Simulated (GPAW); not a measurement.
## Co chain with one bond drawn out by 1.4 Å: current against bias, fitted and tested on a withheld row

System: Co chain with one bond drawn out by 1.4 Å, 10 Co in the cell. Cell as run: a = 9.000, b = 9.000, c = 22.900 Å, angles 90.0, 90.0, 90.0°, 10 atoms.

Method: GPAW LCAO, PAW setups; Landauer transmission from Green's functions with principal layers (ASE), zero bias; GPAW LCAO, PAW setups; Landauer transmission from Green's functions with principal layers (ASE), zero bias (GPAW 26.7.0). Settings shared by all rows: szp(dzp) basis, LDA, grid spacing 0.18 Å, smearing width 0.1 eV, energies (-2, 2, 0.05) eV, broadening 0.0001 eV, 1×1×4 SCF mesh, 18 k-points along the leads, period 6.45 Å, temperature 300 K, collinear spin, stretch 1.4 Å, starting moments 2 2 2 2 2 2 2 2 2 2 μB. The geometry was built from estimated bond lengths and not relaxed, so the numbers describe this model structure. The currents use the zero-bias T(E) throughout, which holds only while the bias is small against the distance to the nearest feature. One magnetic start was tried; another order may lie lower.

Current through one cell, from the zero-bias transmission. not self-consistent under bias; the bias window is split evenly.

The table, with one value held back:

```
bias (V)  current (μA)
     0.1          3.83
     0.2          7.65
     0.5         19.09
       1             ?
     1.5         54.86
       2         70.65
```

Q: Choose a law, fit it, and give the withheld current (bias = 1 V).

**Law.** With a transmission fixed at zero bias and a window split evenly, the current is odd in the bias: the first term is the conductance and the next ones follow the change of the transmission across the window. In symbols, I = c1 V + c3 V³ + c5 V⁵, with current in μA.

**Fit.** Least squares on 5 rows gives c1 = 38.3711, c3 = -0.84671 and c5 = 0.021292.

```
bias (V)  computed     fit  computed − fit
     0.1      3.83   3.836          -0.006
     0.2      7.65   7.667          -0.017
     0.5     19.09  19.080           0.010
     1.5     54.86  54.861          -0.001
       2     70.65  70.650           0.000
```

In this fit the linear term is a conductance of 0.495 G₀ (G₀ = 77.48 μS).

**Prediction.** At bias = 1 V the law predicts 37.546 μA. The computed value is 37.73 μA, 0.184 above the prediction (0.5 % of it). The row lies between fitted rows, so this is an interpolation. The miss is 20 times the rms residual of the fit, 0.009.

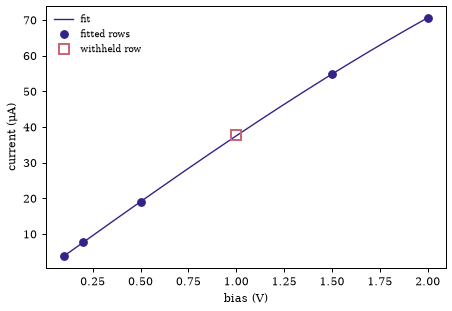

The rows, the fitted law and the withheld row.

The run (GPAW, transmission, LDA, LCAO, spin-polarised, Co, 10 atoms, k-mesh 1×1×4, basis szp(dzp), transverse mesh 1×1) took 67 s on 1 thread of Arm Neoverse V2, shared host.

[Logs are printed without paths, hosts, clocks, repeated set-up lines and the standing remarks that a program may print on its own settings, such as how far it seeks lower states.]

[Hosts, paths, dates, database ids (printed as entryN), source tags and the programs' standing remarks are cut or masked in the printed files.]
